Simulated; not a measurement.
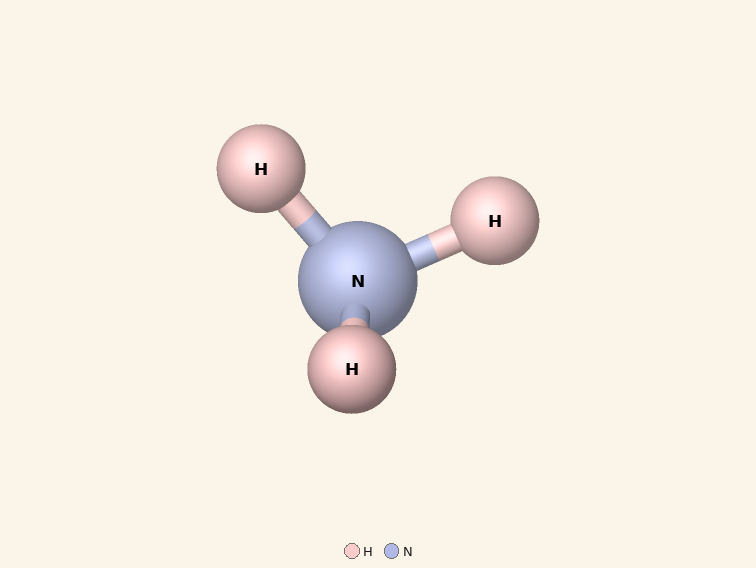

The geometry was computed by an optimisation with PBE0-D4/def2-TZVP. Properties computed with RKS PBE0-D4/def2-TZVP.

Q: Give the dipole moment at this level.

A: 1.69 D.

Q: What is the harmonic zero-point energy?

A: 90.5 kJ/mol.

Cost: the PBE0-D4/def2-TZVP vibrational analysis behind this (4 atoms in its input) took 1 s on 8 threads of Arm Neoverse V2. The host was shared with other jobs. The program was a development build.
